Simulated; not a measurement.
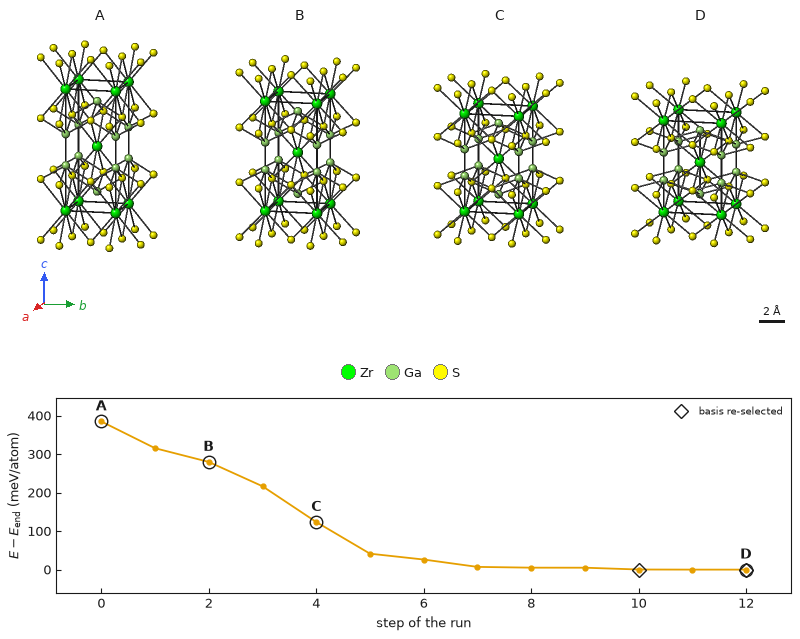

Frames of a relaxation of crystalline ZrGa2S2 (a generated structure, set up in I4/mmm) (coarse preliminary run), marked on the history of the run. Style: ball-and-stick. Shown: the conventional cell (2 times the calculation's cell), slightly off an axis. Lengths and directions refer to the drawn axes.

Level of theory: DFT PBE, scalar-relativistic, plane waves, PAW. (plane-wave cutoff 420 eV; k-point mesh 6 × 6 × 6; occupations gaussian; smearing width 0.1 eV; no spin polarisation; cell and atoms relaxed; force threshold 0.04 eV/Å; at most 70 steps)

Describe the path.

After 10 accepted moves (12 points after the start) the energy has fallen by 385 meV per atom. The largest force component goes from 0.53 to 0.0056 eV/Å. The pressure goes from −0.07 to 0.06 GPa. At 2 points the geometry stayed and the basis and grid were re-selected for the new cell (energy shift of 4.7 meV per atom at most each time). The largest moves relative to the cell, 0.18 Å, are those of Ga atoms. S and Zr stay in place. The drawn cell changes as follows: a = b 4.287 → 4.945 Å (+15.3 %), c 10.292 → 7.744 Å (−24.8 %); the volume changes by +0.1 %. Near-neighbour distances that change, for instance: Ga–Zr 3.820 → 2.697 Å, Ga–Ga 2.652 → 2.351 Å, S–Zr 3.349 → 3.140 Å, Ga–S 2.480 → 2.587 Å. New near contacts form: Ga–Zr (3.82 → 2.70 Å). Bond angles that change, for instance: S–Ga–S 119.6° → 145.8°, Ga–Ga–S 120.2° → 107.1°, S–Ga–S 75.4° → 85.0°. The space group stays I4/mmm (No. 139). Energy changes below include the shifts from bases selected anew. From step 0 to 2: Ga atoms move most (0.04 Å), volume −3.6 %, energy −105 meV per atom. From step 2 to 4: Ga atoms move most (0.10 Å), volume −2.2 %, energy −156 meV per atom. From step 4 to 12: Ga atoms move most (0.12 Å), volume +6.2 %, energy −124 meV per atom.

```json
{"step": "0", "E − E(0), meV/atom": "0.00", "largest force component, eV/Å": "0.5316", "pressure, GPa": "-0.07", "volume, Å³/atom": "18.920", "note": ""}
{"step": "1", "E − E(0), meV/atom": "-69.49", "largest force component, eV/Å": "0.2951", "pressure, GPa": "-0.83", "volume, Å³/atom": "18.770", "note": ""}
{"step": "2", "E − E(0), meV/atom": "-105.15", "largest force component, eV/Å": "0.7946", "pressure, GPa": "0.72", "volume, Å³/atom": "18.235", "note": ""}
{"step": "3", "E − E(0), meV/atom": "-168.34", "largest force component, eV/Å": "1.0779", "pressure, GPa": "1.23", "volume, Å³/atom": "18.072", "note": ""}
{"step": "4", "E − E(0), meV/atom": "-261.19", "largest force component, eV/Å": "1.1805", "pressure, GPa": "2.51", "volume, Å³/atom": "17.839", "note": ""}
{"step": "5", "E − E(0), meV/atom": "-343.50", "largest force component, eV/Å": "1.0253", "pressure, GPa": "5.31", "volume, Å³/atom": "17.543", "note": ""}
{"step": "6", "E − E(0), meV/atom": "-358.71", "largest force component, eV/Å": "1.3990", "pressure, GPa": "1.41", "volume, Å³/atom": "18.838", "note": ""}
{"step": "7", "E − E(0), meV/atom": "-377.85", "largest force component, eV/Å": "0.1384", "pressure, GPa": "-1.16", "volume, Å³/atom": "19.074", "note": ""}
{"step": "8", "E − E(0), meV/atom": "-379.84", "largest force component, eV/Å": "0.0573", "pressure, GPa": "-0.06", "volume, Å³/atom": "18.836", "note": ""}
{"step": "9", "E − E(0), meV/atom": "-379.94", "largest force component, eV/Å": "0.0004", "pressure, GPa": "0.00", "volume, Å³/atom": "18.811", "note": ""}
{"step": "10", "E − E(0), meV/atom": "-384.62", "largest force component, eV/Å": "0.0012", "pressure, GPa": "0.42", "volume, Å³/atom": "18.811", "note": "same geometry, new basis"}
{"step": "11", "E − E(0), meV/atom": "-384.90", "largest force component, eV/Å": "0.0056", "pressure, GPa": "0.06", "volume, Å³/atom": "18.936", "note": ""}
{"step": "12", "E − E(0), meV/atom": "-384.93", "largest force component, eV/Å": "0.0056", "pressure, GPa": "0.06", "volume, Å³/atom": "18.936", "note": "same geometry, new basis"}
```

The PBE cell relaxation behind this (5 atoms in its input) took 80 s on one thread of Arm Neoverse V2, with a peak memory of 0.43 GiB. Command: `dft run input.yaml --threads 1 --pin off --max-ram 2560MiB --backend cpu --events-out ev --progress --plain --runs-dir out`. The host was shared with other jobs. The program was a development build.
